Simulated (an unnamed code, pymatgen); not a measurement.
# What does ScMo look like in a diffractometer?

```cif
data_sample
_cell_length_a 4.54226
_cell_length_b 2.81286
_cell_length_c 5.65392
_cell_angle_alpha 90.0000
_cell_angle_beta 90.0000
_cell_angle_gamma 90.0000
_space_group_name_H-M_alt 'Pmma'
_space_group_IT_number 51
loop_
_space_group_symop_operation_xyz
  'x,y,z'
  '-x,-y,-z'
  '-x+1/2,-y,z'
  'x+1/2,y,-z'
  'x+1/2,-y,-z'
  '-x+1/2,y,z'
  '-x,y,-z'
  'x,-y,z'
loop_
_atom_site_label
_atom_site_type_symbol
_atom_site_fract_x
_atom_site_fract_y
_atom_site_fract_z
_atom_site_occupancy
  Mo1 Mo 0.250000 0.000000 0.87965 1
  Sc1 Sc 0.250000 0.500000 0.34752 1
```

The structure is made up (other elements in a known structure type) and was relaxed with DFT (PBEsol) in that symmetry; it need not be stable.

Q: Which lines appear with neutrons of λ = 1 Å between 2° and 45°, and how strong are they (lines of intensity 0.1 or more; isotropic B of 1.36 Å² (Mo) and 1.54 Å² (Sc))?

```
2θ (°)   d (Å)      I  hkl
10.147  5.6539    4.0  001
16.235  3.5411   19.1  101
20.375  2.8270    2.8  002
20.478  2.8129    6.1  010
22.903  2.5184   44.8  011
24.048  2.4001   94.1  102
25.436  2.2711   45.0  200
26.242  2.2025  100.0  111
27.449  2.1075    0.9  201
29.045  1.9940    3.8  012
30.770  1.8846    4.5  003
31.788  1.8258    6.8  112
32.807  1.7705    2.0  202
32.874  1.7670    4.2  210
33.385  1.7407    0.5  103
34.490  1.6866   35.8  211
37.247  1.5657   27.1  013
38.985  1.4984    3.8  212
39.484  1.4802   12.9  113
39.981  1.4626    2.5  301
40.333  1.4503    4.7  203
41.432  1.4135   10.5  004
41.649  1.4064   14.3  020
42.981  1.3648    0.3  021
43.489  1.3496    3.5  104
44.001  1.3347   23.1  302
44.980  1.3071    3.6  121
```

The strongest lines are 111 at 26.24°, 102 at 24.05° and 200 at 25.44°. These are simulated lines (pymatgen; kinematic powder neutron diffraction, constant wavelength, bound coherent scattering lengths of natural elements, Lorentz factor 1/(sin² θ cos θ), nuclear scattering alone).

Intensity goes as |F|² × multiplicity × Lorentz factor, with F = Σ b exp(−B s²) × Σ exp 2πi(hx + ky + lz) over the elements, s = sin θ/λ (b in fm):

| hkl | s (Å⁻¹) | Mo: b·T × phase sum | Sc: b·T × phase sum | abs F | m | L | I |
| --- | --- | --- | --- | --- | --- | --- | --- |
| 111 | 0.227 | 6.26 × (1.37) | 11.35 × (1.64) | 27.2 | 8 | 19.9 | 100.0 |
| 003 | 0.265 | 6.10 × (-1.29) | 11.03 × (1.93) | 13.4 | 2 | 14.7 | 4.5 |
| 200 | 0.220 | 6.29 × (-2.00) | 11.41 × (-2.00) | 35.4 | 2 | 21.2 | 45.0 |

For 111, |F| is 77 % of what all atoms in phase would give; for 003 it is 39 %.

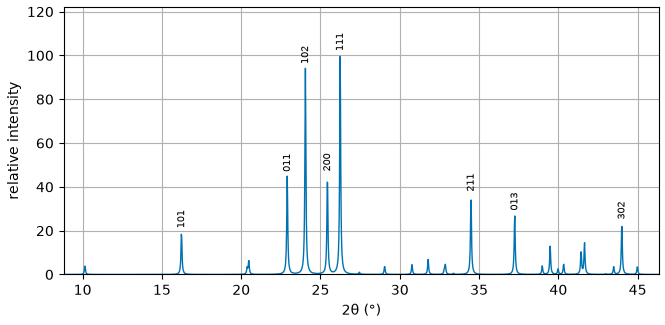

The lines, drawn with a common width; the strongest carry their indices.

Wall times of the underlying runs (ScMo), all on 4 threads of Arm Neoverse V2, shared host:

| program | run | level | atoms | k-mesh | cutoff | wall time |
| --- | --- | --- | --- | --- | --- | --- |
| pymatgen | neutron powder pattern | – | – | – | – | 1 s |
| unnamed code | cell relaxation | PBEsol | 4 | 6×9×5 | 420 eV | 16 s |

[Logs are printed without paths, hosts, clocks, repeated set-up lines and the standing remarks that a program may print on its own settings, such as how far it seeks lower states.]

[A formula made up here can match a known compound.]
